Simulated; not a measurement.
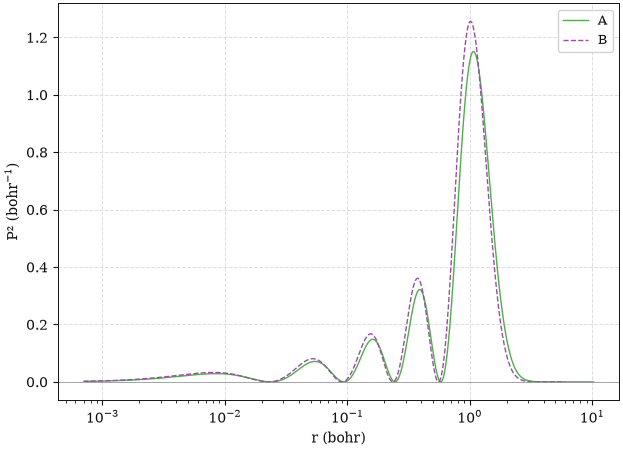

Two nuclei with the same 68 electrons, [Xe] 4f14, were computed: Hf⁴⁺; Yb²⁺. Method: scalar-relativistic Kohn-Sham, PBE, spin-polarised, spherical densities, finite nucleus; computed with the in-house radial solver.

The plot shows P² of the 5s up orbital in both runs (large components where relativistic).

Question: Assign A and B.

Answer: A is Yb²⁺ (⟨r⟩ = 1.21 bohr, eigenvalue −69.7 eV); B is Hf⁴⁺ (⟨r⟩ = 1.12 bohr, eigenvalue −107.8 eV). The larger nuclear charge pulls the orbital in.

Time and hardware: of two timed runs behind this, the shorter needed 8.6 s of wall time and the longer 9.5 s, on one thread (processor not recorded).
